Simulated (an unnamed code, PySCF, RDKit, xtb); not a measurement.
**CH4CdOS: ranking a sample of isomers**

A sample of isomers of CH4CdOS is drawn. Aim: find which of them has the lowest free energy at 298.15 K, then its properties. The sample is small against all isomers, and the most stable one of this formula need not be in it. One structure proposed beforehand is put among the starts (marked given), to see whether the search confirms or beats it.

The funnel: GFN2-xTB relaxations, single points with a density functional, relaxations at PBE0-D4/def2-SVP, harmonic vibrations, and a last energy at a higher level. All values are calculated.

1 further run of the same task is left out (set aside as unsound or not needed).

## Step 1: Drawing up candidates

Isomers were drawn by moving bonds and hydrogen atoms under normal valences; this is a sample, not all of them. O–O, O–halogen and N–halogen bonds and N–N–N chains are not drawn. That gives 1 candidate.

| label | SMILES | spin |
| --- | --- | --- |
| c052 | C[S][Cd][OH] | singlet |

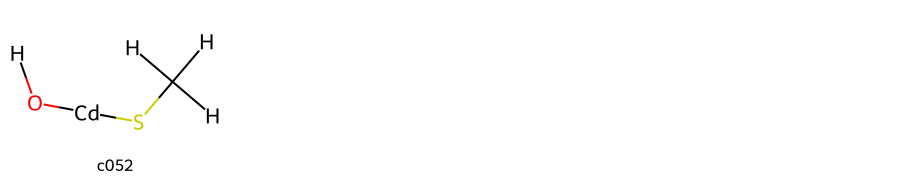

Structural formulas of the candidates.

Candidates are built by distance geometry, with a force field where one applies, in up to four conformers (letters a to d). 6 more come from a given structure, shaken or with two atoms exchanged.

## Step 2: Search with GFN2-xTB

All 10 starts are relaxed the same way. One of them, c720 (given structure with two atoms exchanged), in full:

File start.xyz:

```xyz
8
c720
C     -0.102170     1.312950    -0.313410
Cd     1.211470    -1.409670     0.476620
O      1.571080     0.937840     0.321810
S     -0.645630    -2.049130     0.358200
H     -0.257720     2.375630    -0.152050
H     -0.142220     1.090820    -1.378720
H     -0.846460     0.735820     0.236540
H     -0.788350    -2.994270     0.451000
```

Run with:

```bash
$ xtb start.xyz --gfn 2 --opt
```

The program printed (excerpt; [...] marks lines left out):

```text
* xtb version 6.7.1
[...]
          :  # basis functions                  26          :
[...]
          :  # electrons                        22          :
[...]
          :  Hamiltonian                  GFN2-xTB          :
[...]
          :  net charge                          0          :
          :  unpaired electrons                  0          :
[...]
   *** convergence criteria satisfied after 13 iterations ***
[...]
   *** GEOMETRY OPTIMIZATION CONVERGED AFTER 16 ITERATIONS ***
[...]
   *** convergence criteria satisfied after 3 iterations ***
[...]
         ::                     SUMMARY                     ::
         :::::::::::::::::::::::::::::::::::::::::::::::::::::
         :: total energy             -12.061181695954 Eh    ::
         :: gradient norm              0.000459145598 Eh/a0 ::
         :: HOMO-LUMO gap              2.554663366022 eV    ::
         ::.................................................::
         :: SCC energy               -12.129707962494 Eh    ::
         :: -> isotropic ES            0.081506248886 Eh    ::
         :: -> anisotropic ES          0.003254133469 Eh    ::
         :: -> anisotropic XC          0.001822108909 Eh    ::
         :: -> dispersion             -0.004551701280 Eh    ::
         :: repulsion energy           0.068526266541 Eh    ::
         :: add. restraining           0.000000000000 Eh    ::
         :: total charge              -0.000000000000 e     ::
         :::::::::::::::::::::::::::::::::::::::::::::::::::::
[...]
        11        2.0000           -0.3885020             -10.5717 (HOMO)
        12                         -0.2946198              -8.0170 (LUMO)
[...]
     #   Z          covCN         q      C6AA      α(0)
     1   6          3.821     0.060    19.554     6.293
     2  48          1.772     0.406   192.059    26.601
     3   8          1.580    -0.440    21.689     6.284
     4  16          1.765    -0.347   156.213    21.037
     5   1          0.924     0.059     2.213     2.327
     6   1          0.923     0.036     2.508     2.477
     7   1          0.922     0.045     2.389     2.417
     8   1          0.923     0.182     1.196     1.710
[...]
     #   Z sym  total        # sym  WBO       # sym  WBO       # sym  WBO
 ---------------------------------------------------------------------------
     1   6      3.972 --     3      1.034     5      0.957     6      0.952
                             7      0.935
     2  48      1.810 --     4      0.898     3      0.720
     3   8      2.087 --     1      1.034     2      0.720     4      0.289
     4  16      2.160 --     8      0.945     2      0.898     3      0.289
     5   1      0.997 --     1      0.957
     6   1      0.999 --     1      0.952
     7   1      0.998 --     1      0.935
     8   1      0.967 --     4      0.945
 ---------------------------------------------------------------------------
[...]
molecular dipole:
                 x           y           z       tot (Debye)
 q only:        0.246      -0.802       0.067
   full:        0.820      -1.057       0.183       3.433
molecular quadrupole (traceless):
[...]
          | TOTAL ENERGY              -12.061181695954 Eh   |
          | GRADIENT NORM               0.000459145598 Eh/α |
          | HOMO-LUMO GAP               2.554663366022 eV   |
           -------------------------------------------------
[...]
```

## Step 3: Distinct minima at GFN2-xTB

10 of the 10 relaxations converged; 5 ended on a minimum already found. 5 distinct structures remain:

| label | start | SMILES after | spin | energy (kcal/mol) | note |
| --- | --- | --- | --- | --- | --- |
| c738 | altered | C[S][Cd][OH] | singlet | 0.0 |  |
| c720 | altered | [CH3][O][Cd][SH] ‡ | singlet | 1.9 |  |
| c052d | drawn | C[S][Cd][OH] | singlet | 3.6 |  |
| c213 | altered | [CH3][S].[OH][Cd] ‡ | triplet | 49.8 | loosely bound |
| c484 | altered | [CdH3].[OH][C][S] ‡ | triplet | 94.5 | fell apart |

‡ marks the bonded skeleton alone, with all bonds drawn single: no Lewis structure was assigned that passes a check against the bond lengths.

GFN2-xTB has no spin polarisation, so it can't rank spin states and is rough for open shells.

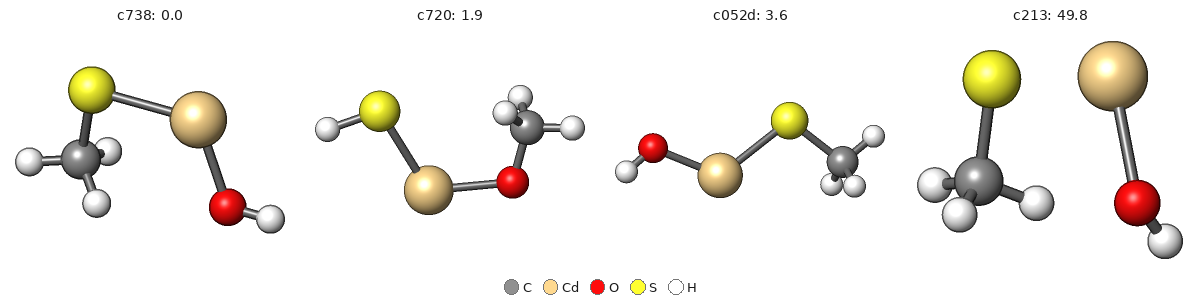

The 4 lowest minima that did not fall apart, with their GFN2-xTB energies in kcal/mol.

## Step 4: Single points on the low minima

A choice of the minima (the low ones first, few conformers of a pattern, up to a cap) and the lowest that fell apart get a single point at r2SCAN-D4/def2-SVP on the tight-binding geometry, and one at HF/STO-3G for comparison. The lowest singlets are also tried as triplets at the same geometry (label ending in t). The first, c738:

File input.yaml:

```yaml
crystal:
  periodic: [false, false, false]
  atoms:
    - {symbol: C, position_ang: [0.056819, 1.455512, -0.218708]}
    - {symbol: Cd, position_ang: [1.190504, -1.318078, 0.636501]}
    - {symbol: O, position_ang: [-0.614466, -1.911984, 0.119365]}
    - {symbol: S, position_ang: [1.599374, 1.026386, 0.664981]}
    - {symbol: H, position_ang: [-0.083015, 2.523745, -0.085829]}
    - {symbol: H, position_ang: [0.168743, 1.225534, -1.276973]}
    - {symbol: H, position_ang: [-0.781592, 0.909945, 0.213896]}
    - {symbol: H, position_ang: [-0.779850, -2.858056, 0.125226]}
basis:
  gaussian:
    orbitals: def2-SVP
hamiltonian:
  xc: r2scan
  dispersion: d4
scf:
  lower_state_search: "off"
output: {orbitals: {seedname: orbitals}}
```

Run with:

```bash
$ dft run input.yaml --threads 2 --pin off --max-ram 5220MiB --events-out events.jsonl --progress --plain --runs-dir runs
```

The program printed (excerpt; [...] marks lines left out):

```text
Warning: RAYON_NUM_THREADS=2 ignored (pool sized by the plan → 2); use --threads N
Functional definition: r2SCAN
  name "r2SCAN"
[...]
1046 factors; their error is unknown
[...]
mean field -18541.89046846 eV, -681.4019065712 hartree, gradient 3.7e-6 eV, S^2 0.000000; 0 other end points of the search recorded, 0 dependent functions left out
reference -18541.89048093 eV, -681.4019070294 hartree; 27, 27 occupied and 70, 70 virtual orbitals, 1046 factors
Total energy: -18541.93160631 eV, -681.4034183594 hartree
Checks for a lower state left out: stability, starts, cluster_reference, orbital_swaps, neighbouring_geometries, increment
```

Wall time 2 s (2 threads of Arm Neoverse V1, shared host).

Relative energies in kcal/mol, each column from its lowest structure that stays in one piece:

| label | SMILES | spin | GFN2-xTB | HF/STO-3G | r2SCAN-D4/def2-SVP |
| --- | --- | --- | --- | --- | --- |
| c052d | C[S][Cd][OH] | singlet | 3.6 | 0.0 | 0.0 |
| c738 | C[S][Cd][OH] | singlet | 0.0 | 5.0 | 2.2 |
| c720 | [CH3][O][Cd][SH] ‡ | singlet | 1.9 | 10.6 | 11.6 |
| c213 | [CH3][S].[OH][Cd] ‡ | triplet | 49.8 | 83.3 | 42.1 |
| c052dt | C[S][Cd][OH] | triplet | – | – | 52.5 |
| c720t | [CH3][O][Cd][SH] ‡ | triplet | – | – | 55.5 |
| c484 | [CdH3].[OH][C][S] ‡ | triplet | 94.5 | 169.1 | 133.5 |

‡ marks the bonded skeleton alone, with all bonds drawn single: no Lewis structure was assigned that passes a check against the bond lengths.

## Step 5: Refinement at PBE0-D4/def2-SVP

3 candidates are relaxed at PBE0-D4/def2-SVP (chosen among the lowest in one piece). The first, c738:

File input.yaml:

```yaml
crystal:
  periodic: [false, false, false]
  atoms:
    - symbol: C
      position_ang: [0.056819, 1.455512, -0.218708]
    - symbol: Cd
      position_ang: [1.190504, -1.318078, 0.636501]
    - symbol: O
      position_ang: [-0.614466, -1.911984, 0.119365]
    - symbol: S
      position_ang: [1.599374, 1.026386, 0.664981]
    - symbol: H
      position_ang: [-0.083015, 2.523745, -0.085829]
    - symbol: H
      position_ang: [0.168743, 1.225534, -1.276973]
    - symbol: H
      position_ang: [-0.781592, 0.909945, 0.213896]
    - symbol: H
      position_ang: [-0.779850, -2.858056, 0.125226]
basis:
  gaussian:
    orbitals: def2-SVP
hamiltonian:
  xc: {name: PBE0}
  dispersion: d4
scf:
  lower_state_search: off
relax:
  f_tol: 0.003
```

Run with:

```bash
$ dft run input.yaml --threads 2 --pin off --max-ram 5220MiB --events-out events.jsonl --progress --plain --runs-dir runs
```

The program printed (excerpt; [...] marks lines left out):

```text
Warning: RAYON_NUM_THREADS=2 ignored (pool sized by the plan → 2); use --threads N
[...]
Functional definition: PBE0
  name "PBE0"
[...]
1039 factors; integrals over basis functions are off by at most 3.7e-4 eV
[...]
mean field -18535.21648614 eV, -681.1566422447 hartree, gradient 3.9e-6 eV, S^2 0.000000; 0 other end points of the search recorded, 0 dependent functions left out
[...]
reference -18535.21651714 eV, -681.1566433839 hartree; 27, 27 occupied and 70, 70 virtual orbitals, 1039 factors
relax step   1: F+E_penalty+E_count = -18535.36590565 eV  Δ(F+E_penalty+E_count) = +0.000e0 eV  max|allowed force component| = 8.777e-1 eV/Å  Δτ_max = 0.0000 Å  (17 SCF iters, accepted)
[...]
relax step   5: F+E_penalty+E_count = -18535.98776350 eV  Δ(F+E_penalty+E_count) = -1.100e-1 eV  max|allowed force component| = 2.808e-1 eV/Å  Δτ_max = 0.1948 Å  (20 SCF iters, accepted)
[...]
Total energy: -18536.16469904 eV, -681.1914884260 hartree
Atom 0 at     0.148676     1.855269    -0.254714 Å, force     0.000129     0.000146    -0.000155 eV/Å
Atom 1 at     0.323329    -1.283440     0.607042 Å, force     0.000229    -0.000205     0.000253 eV/Å
Atom 2 at    -0.542295    -3.052438     0.607668 Å, force    -0.000226     0.000498     0.000268 eV/Å
Atom 3 at     1.305860     0.827837     0.718619 Å, force    -0.000071    -0.000264     0.000197 eV/Å
Atom 4 at     0.557990     2.875367    -0.237808 Å, force    -0.000050     0.000099    -0.000191 eV/Å
Atom 5 at     0.083007     1.531717    -1.302680 Å, force    -0.000134     0.000109    -0.000057 eV/Å
Atom 6 at    -0.857523     1.884281     0.185528 Å, force    -0.000046    -0.000027     0.000112 eV/Å
Atom 7 at    -0.262527    -3.585589    -0.145197 Å, force     0.000169    -0.000355    -0.000427 eV/Å
Dipole moment:    -0.046551     0.095891    -0.394971 e Å
Checks for a lower state left out: stability, starts, cluster_reference, orbital_swaps, neighbouring_geometries, increment
```

Run time: 33 s. Hardware: 2 threads of Arm Neoverse V1, shared host.

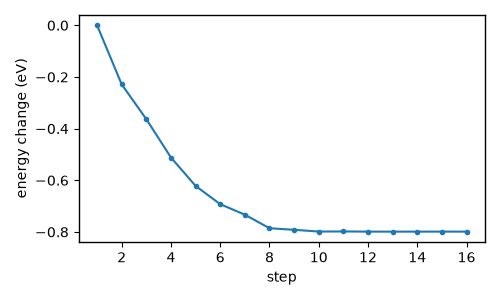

Energy along the run, all evaluated steps.

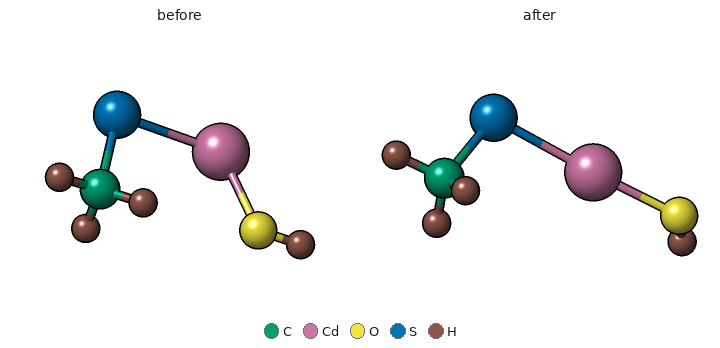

Before and after, at one scale.

After the run. Bond lengths: Cd2–O3 1.969 Å, C1–S4 1.828 Å, Cd2–S4 2.331 Å, C1–H5 1.099 Å, C1–H6 1.099 Å, C1–H7 1.099 Å, O3–H8 0.964 Å. Angles: O3–Cd2–S4 177.0°, C1–S4–Cd2 102.5°, Cd2–O3–H8 111.7°, S4–C1–H5 106.1°, S4–C1–H6 112.3°, S4–C1–H7 112.4°, H5–C1–H6 108.1°, H5–C1–H7 108.1°, H6–C1–H7 109.6°.

## Step 6: The relaxed candidates

| label | spin | r2SCAN-D4/def2-SVP (kcal/mol) | PBE0-D4/def2-SVP, relaxed (kcal/mol) | time | note |
| --- | --- | --- | --- | --- | --- |
| c052d | singlet | 0.0 | 0.0 | 46 s | same minimum as c738 |
| c738 | singlet | 2.2 | 0.0 | 33 s |  |
| c720 | singlet | 11.6 | 4.3 | 51 s |  |

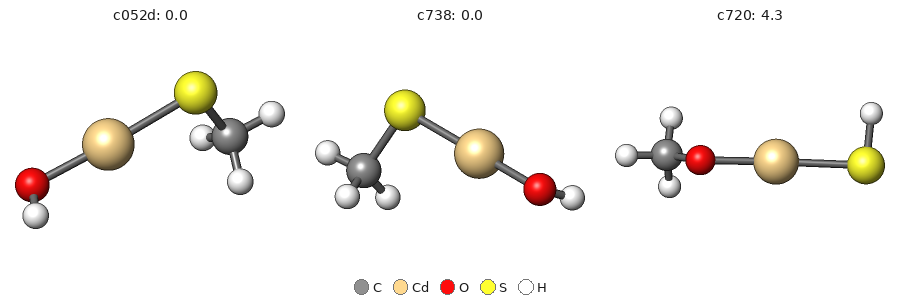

The relaxed structures, with energies at PBE0-D4/def2-SVP in kcal/mol.

## Step 7: Vibrations and thermal terms

The lowest few in one piece go on as finalists. Harmonic vibrations at PBE0-D4/def2-SVP test each finalist and give the zero-point energy and the thermal terms. The first, c738:

File input.yaml:

```yaml
crystal:
  periodic: [false, false, false]
  atoms:
    - {symbol: C, position_ang: [0.148676, 1.855269, -0.254714]}
    - {symbol: Cd, position_ang: [0.323329, -1.283440, 0.607042]}
    - {symbol: O, position_ang: [-0.542295, -3.052438, 0.607668]}
    - {symbol: S, position_ang: [1.305860, 0.827837, 0.718619]}
    - {symbol: H, position_ang: [0.557990, 2.875367, -0.237808]}
    - {symbol: H, position_ang: [0.083007, 1.531717, -1.302680]}
    - {symbol: H, position_ang: [-0.857523, 1.884281, 0.185528]}
    - {symbol: H, position_ang: [-0.262527, -3.585589, -0.145197]}
basis:
  gaussian: {orbitals: def2-SVP}
scf: {lower_state_search: "off"}
phonons: {}
hamiltonian: {xc: pbe0, dispersion: d4}
total_charge: 0
```

Run with:

```bash
$ dft run input.yaml --threads 2 --pin off --max-ram 5220MiB --events-out events.jsonl --progress --plain --runs-dir runs
```

The program printed (excerpt; [...] marks lines left out):

```text
Warning: RAYON_NUM_THREADS=2 ignored (pool sized by the plan → 2); use --threads N
[... 2 set-up lines as earlier in the session ...]
[...]
1038 factors; integrals over basis functions are off by at most 3.4e-4 eV
[...]
mean field -18536.03018218 eV, -681.1865450226 hartree, gradient 3.7e-6 eV, S^2 0.000000; 0 other end points of the search recorded, 0 dependent functions left out
[...]
reference -18536.03021536 eV, -681.1865462420 hartree; 27, 27 occupied and 70, 70 virtual orbitals, 1038 factors
[...]
1038 factors; integrals over basis functions are off by at most 3.4e-4 eV
mean field -18536.03002708 eV, -681.1865393227 hartree, gradient 1.3e-6 eV, S^2 0.000000; 0 other end points of the search recorded, 0 dependent functions left out
[...]
reference -18536.03006025 eV, -681.1865405419 hartree; 27, 27 occupied and 70, 70 virtual orbitals, 1038 factors
[...]
Atom 1 at     0.323329    -1.283440     0.607042 Å, force     0.000175    -0.000347     0.000070 eV/Å
Atom 2 at    -0.542295    -3.052438     0.607668 Å, force    -0.000235     0.000494     0.000350 eV/Å
Atom 3 at     1.305860     0.827837     0.718619 Å, force    -0.000012     0.000004     0.000215 eV/Å
Atom 4 at     0.557990     2.875367    -0.237808 Å, force    -0.000051     0.000119    -0.000185 eV/Å
Atom 5 at     0.083007     1.531717    -1.302680 Å, force    -0.000154     0.000109    -0.000035 eV/Å
Atom 6 at    -0.857523     1.884281     0.185528 Å, force    -0.000133     0.000087     0.000066 eV/Å
Atom 7 at    -0.262527    -3.585589    -0.145197 Å, force     0.000165    -0.000365    -0.000431 eV/Å
Dipole moment:    -0.046551     0.095892    -0.394971 e Å
Vibrations: 90.05 105.30 133.37 157.03 182.56 354.07 611.56 723.76 771.02 957.37 970.30 1336.07 1453.04 1455.80 3066.68 3176.84 3178.33 3889.09 cm⁻¹, zero-point energy 1.401780 eV
Checks for a lower state left out: stability, starts, cluster_reference, orbital_swaps, neighbouring_geometries, increment
```

It took 78 s on 2 threads of Arm Neoverse V1, shared host.

## Step 8: Thermal terms of the finalists

At 298.15 K and 1 atm, ideal gas, rigid rotor and harmonic oscillator:

| label | SMILES | spin | point group | lowest mode (cm⁻¹) | zero-point (kcal/mol) | G − E (kcal/mol) |
| --- | --- | --- | --- | --- | --- | --- |
| c738 | C[S][Cd][OH] | singlet | C1 | 90 | 32.3 | 11.5 |
| c720 | [CH3][O][Cd][SH] ‡ | singlet | C1 | 77 | 31.2 | 10.2 |

Chiral structures get −RT ln 2 for their mirror image.

‡ marks the bonded skeleton alone, with all bonds drawn single: no Lewis structure was assigned that passes a check against the bond lengths.

## Step 9: Last filter: a higher level

Single points at CCSD(T)/def2-SVP + MP2/def2-TZVPP - MP2/def2-SVP on the refined geometries decide the order.

c738, CCSD(T)/def2-SVP:

input.yaml: that of step 7 with these lines changed.

```diff
@@ -12,6 +12,6 @@
 basis:
-  gaussian: {orbitals: def2-SVP}
-scf: {lower_state_search: "off"}
-phonons: {}
-hamiltonian: {xc: pbe0, dispersion: d4}
-total_charge: 0
+  gaussian:
+    orbitals: def2-SVP
+correlation:
+  method: ccsd_t
+  frozen_orbitals: {C: 1, S: 5, H: 0, Cd: 0, O: 1}
```

Run with:

```bash
$ dft run input.yaml --threads 2 --pin off --max-ram 5220MiB --events-out events.jsonl --progress --plain --runs-dir runs
```

The program printed (excerpt; [...] marks lines left out):

```text
Warning: RAYON_NUM_THREADS=2 ignored (pool sized by the plan → 2); use --threads N
Functional definition: HF
  name "HF"
[...]
971 factors; integrals over basis functions are off by at most 1.3e-3 eV
[...]
mean field -18482.42684059 eV, -679.2166585526 hartree, gradient 4.1e-6 eV, S^2 0.000000; 0 other end points of the search recorded, 0 dependent functions left out
7 core orbitals not correlated: weight in the atoms' cores, before any rotation towards them, 1.000 or more for the frozen orbitals, at most 0.000 for the correlated occupied ones
reference -18482.42684059 eV, -679.2166585526 hartree; 20, 20 occupied and 70, 70 virtual orbitals, 971 factors
second order -22.89853765 eV of doubles, -0.00000000 eV of singles
cycle   1  -22.67262338 eV  change    2.3e-1 eV  update   1.3e-1
[...]
cycle  11  -23.34073592 eV  change    3.5e-5 eV  update   1.3e-5
perturbative correction -0.62016893 eV, -0.0227907879 hartree
Total energy: -18506.38774544 eV, -680.0972055648 hartree
```

Wall time 13 s (2 threads of Arm Neoverse V1, shared host).

## Step 10: c738 at MP2/def2-TZVPP

File input.yaml:

```yaml
crystal:
  periodic: [false, false, false]
  atoms:
    - symbol: C
      position_ang: [0.148676, 1.855269, -0.254714]
    - symbol: Cd
      position_ang: [0.323329, -1.283440, 0.607042]
    - symbol: O
      position_ang: [-0.542295, -3.052438, 0.607668]
    - symbol: S
      position_ang: [1.305860, 0.827837, 0.718619]
    - symbol: H
      position_ang: [0.557990, 2.875367, -0.237808]
    - symbol: H
      position_ang: [0.083007, 1.531717, -1.302680]
    - symbol: H
      position_ang: [-0.857523, 1.884281, 0.185528]
    - symbol: H
      position_ang: [-0.262527, -3.585589, -0.145197]
basis:
  gaussian: {orbitals: def2-TZVPP}
correlation: {method: mp2, frozen_orbitals: {C: 1, S: 5, H: 0, Cd: 0, O: 1}}
```

Run with:

```bash
$ dft run input.yaml --threads 2 --pin off --max-ram 5220MiB --events-out events.jsonl --progress --plain --runs-dir runs
```

The program printed:

```text
Warning: RAYON_NUM_THREADS=2 ignored (pool sized by the plan → 2); use --threads N
[... 2 set-up lines as earlier in the session ...]
  exchange = exact_x
  correlation = 0
1327 factors; integrals over basis functions are off by at most 1.2e-3 eV
mean field evaluation 1: about -18486.4571 eV, gradient 4.6e1 eV
mean field evaluation 2: about -18486.8388 eV, gradient 4.6e1 eV
mean field evaluation 4: about -18491.1074 eV, gradient 3.8e0 eV
mean field evaluation 8: about -18491.1730 eV, gradient 3.3e-1 eV
mean field evaluation 16: about -18491.1738 eV, gradient 1.8e-6 eV
mean field -18491.17381624 eV, -679.5381039791 hartree, gradient 1.8e-6 eV, S^2 0.000000; 0 other end points of the search recorded, 0 dependent functions left out
7 core orbitals not correlated: weight in the atoms' cores, before any rotation towards them, 1.000 or more for the frozen orbitals, at most 0.000 for the correlated occupied ones
reference -18491.17381624 eV, -679.5381039791 hartree; 20, 20 occupied and 189, 189 virtual orbitals, 1327 factors
second order -35.82540875 eV of doubles, -0.00000000 eV of singles
Total energy: -18526.99922499 eV, -680.8546634672 hartree
```

It took 4.5 s on 2 threads of Arm Neoverse V1, shared host.

## Step 11: c720 at CCSD(T)/def2-SVP

File input.yaml:

```yaml
crystal:
  periodic: [false, false, false]
  atoms:
    - {symbol: C, position_ang: [0.139912, 1.666513, -0.331546]}
    - {symbol: Cd, position_ang: [-0.040926, -1.141149, 0.656855]}
    - {symbol: O, position_ang: [0.650615, 0.699220, 0.526515]}
    - {symbol: S, position_ang: [-0.771639, -3.336236, 0.943260]}
    - {symbol: H, position_ang: [0.708806, 2.605897, -0.195053]}
    - {symbol: H, position_ang: [0.224400, 1.404241, -1.407159]}
    - {symbol: H, position_ang: [-0.925611, 1.917094, -0.145643]}
    - {symbol: H, position_ang: [0.014443, -3.815591, -0.047241]}
basis:
  gaussian:
    orbitals: def2-SVP
magnetization:
  spin_polarized: false
correlation:
  method: ccsd_t
  frozen_orbitals: {C: 1, S: 5, H: 0, Cd: 0, O: 1}
total_charge: 0
```

Run with:

```bash
$ dft run input.yaml --threads 2 --pin off --max-ram 5220MiB --events-out events.jsonl --progress --plain --runs-dir runs
```

The program printed (excerpt; [...] marks lines left out):

```text
Warning: RAYON_NUM_THREADS=2 ignored (pool sized by the plan → 2); use --threads N
[... 2 set-up lines as earlier in the session ...]
[...]
973 factors; integrals over basis functions are off by at most 1.1e-3 eV
[...]
mean field -18482.40553248 eV, -679.2158754941 hartree, gradient 3.5e-6 eV, S^2 0.000000; 0 other end points of the search recorded, 0 dependent functions left out
7 core orbitals not correlated: weight in the atoms' cores, before any rotation towards them, 1.000 or more for the frozen orbitals, at most 0.000 for the correlated occupied ones
reference -18482.40553248 eV, -679.2158754941 hartree; 20, 20 occupied and 70, 70 virtual orbitals, 973 factors
second order -22.69116823 eV of doubles, -0.00000000 eV of singles
cycle   1  -22.54310517 eV  change    1.5e-1 eV  update   1.3e-1
[...]
cycle  11  -23.22492810 eV  change    3.9e-5 eV  update   1.9e-5
perturbative correction -0.60658786 eV, -0.0222916926 hartree
Total energy: -18506.23704843 eV, -680.0916675517 hartree
```

Run time: 12 s. Hardware: 2 threads of Arm Neoverse V1, shared host.

[end of part 1 of 2]
